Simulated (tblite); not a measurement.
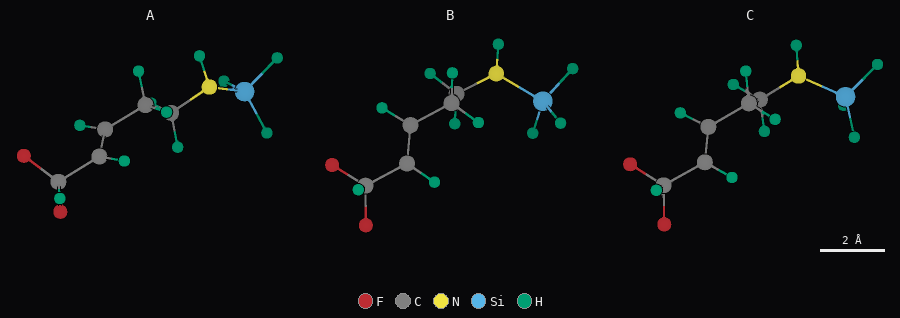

3 geometries from one relaxation of C₅H₁₁F₂NSi, in shuffled order. The picture is a ball-and-stick view, seen from a free direction.

These are results of tblite 0.8.0, GFN2-xTB geometry optimisation, gas phase, not measurements. 

Put them in the order of the run, from the start to the converged end.

A, C, B. They are steps 0, 99, 195, at +0.643 eV, +0.041 eV relative to the last. The largest move after the best rigid fit is that of an H atom, 1.78 Å. By element the largest moves are H 1.78 Å, N 0.93 Å, C 0.80 Å, F 0.70 Å, Si 0.51 Å. Among the contacts that change: N–Si 1.786 → 1.721 Å, H–N 1.042 → 1.009 Å, C–C 1.512 → 1.542 Å, C–H 1.110 → 1.082 Å. Among the angles between lasting bonds that change: C–N–Si 113.0° → 123.6°, H–Si–H 105.4° → 114.0°, C–C–H 104.5° → 113.0°. Groups turn about C–C by about 60°. Over 195 geometry steps the energy falls by 0.643 eV.

The GFN2-xTB geometry optimisation behind this (20 atoms in its input) needed 1.6 s of wall time on one thread of Arm Neoverse V1, with a peak memory of 0.18 GiB. The host was shared with other jobs, which can slow a run.
